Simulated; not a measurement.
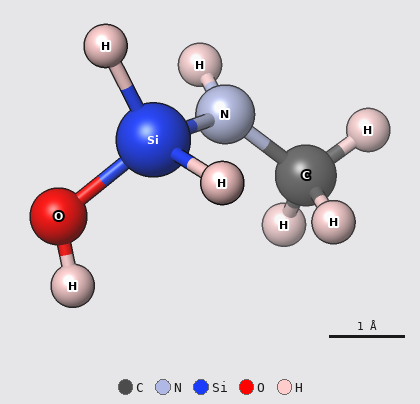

The input geometry (ball-and-stick view, seen at a tilt). Bond lengths as drawn: C–H 1.09 to 1.10 Å, C–N 1.45 Å, H–N 1.01 Å, H–O 0.96 Å, H–Si 1.48 to 1.49 Å, N–Si 1.71 Å and O–Si 1.65 Å.

# CH7NOSi: molecular dynamics

- system: CH7NOSi
- method: RKS r2SCAN, rpa/def2-SVP

The geometry comes from this level: PBE0-D4/def2-TZVP.

## Input
```yaml
crystal:
  periodic: [false, false, false]
  atoms:
    - {symbol: C, position_ang: [-1.110041, 1.070246, -0.269718]}
    - {symbol: N, position_ang: [-0.615588, -0.029206, 0.528698]}
    - {symbol: Si, position_ang: [0.973716, -0.645376, 0.489722]}
    - {symbol: O, position_ang: [1.353392, -1.734323, -0.692835]}
    - {symbol: H, position_ang: [-1.640544, 0.746958, -1.174166]}
    - {symbol: H, position_ang: [-0.270416, 1.694601, -0.586123]}
    - {symbol: H, position_ang: [-1.785675, 1.709471, 0.306974]}
    - {symbol: H, position_ang: [-1.343985, -0.602044, 0.924861]}
    - {symbol: H, position_ang: [1.190481, -1.406913, 1.739150]}
    - {symbol: H, position_ang: [1.855315, 0.544623, 0.340092]}
    - {symbol: H, position_ang: [1.458646, -1.405037, -1.586056]}
basis:
  gaussian: {orbitals: def2-SVP}
hamiltonian: {xc: {name: r2SCAN}}
correlation: {method: rpa}
md: {timestep: 0.5 fs, n_steps: 30, ensemble: nve, temperature: 1500, initial_velocities: maxwell_boltzmann, seed: 682}
```

Run on 2 threads of Arm Neoverse V2, 23 GiB of memory available, shared host.

Launch command:
```bash
dft run in.yaml --threads 2 --pin off --events-out ev --progress --plain --max-ram 4352MiB
```

## Output
```
Error: forces are implemented only for Hartree–Fock and Kohn–Sham states of molecules, for MP2, coupled cluster and FCI on these and for active spaces without a correction or with SC-NEVPT2: ask for no forces
```

## What the run reported

```csv
quantity,value
outcome,refused by the program
```

## Diagnosis

The program refused the input: “forces are implemented only for Hartree–Fock and Kohn–Sham states of molecules, for MP2, coupled cluster and FCI on these and for active spaces without a correction or with SC-NEVPT2: ask for no forces”

Time and hardware: the run behind this (11 atoms in its input) lasted 0.05 s of wall time on 2 threads of Arm Neoverse V2. The machine was shared with other jobs. The program was a development build.
